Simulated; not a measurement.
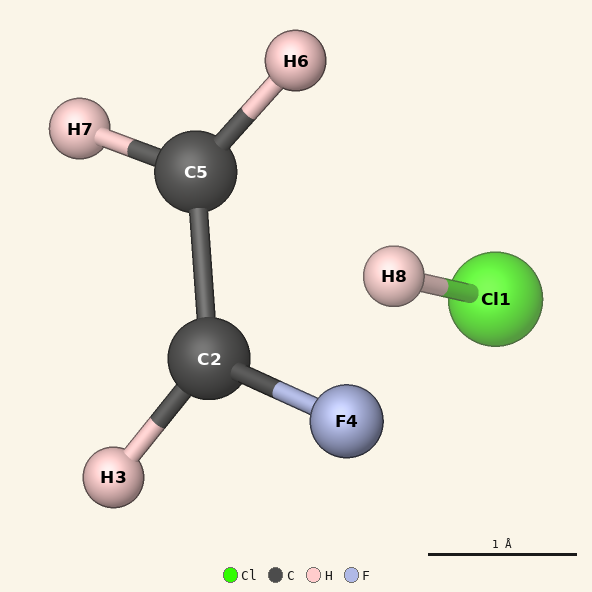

Orthographic view. Depth is shown by fading: the farther an atom, the more it takes the colour of the background. Computed geometry: PBE0-D4/def2-TZVP optimisation.

List all interatomic distances (Å) as a matrix.

```
atom   Cl1    C2    H3    F4    C5    H6    H7    H8
 Cl1  0.00                                          
  C2  3.75  0.00                                    
  H3  4.03  1.08  0.00                              
  F4  4.24  1.33  2.01  0.00                        
  C5  3.57  1.32  2.14  2.32  0.00                  
  H6  3.83  2.10  3.10  2.60  1.08  0.00            
  H7  3.71  2.08  2.48  3.29  1.08  1.87  0.00      
  H8  1.29  2.51  2.93  3.13  2.30  2.65  2.57  0.00
```

Run time: the PBE0-D4/def2-TZVP run behind this (8 atoms in its input) took 78 s of wall time on 2 threads of Arm Neoverse N1. The host was shared, and the program was a development build.
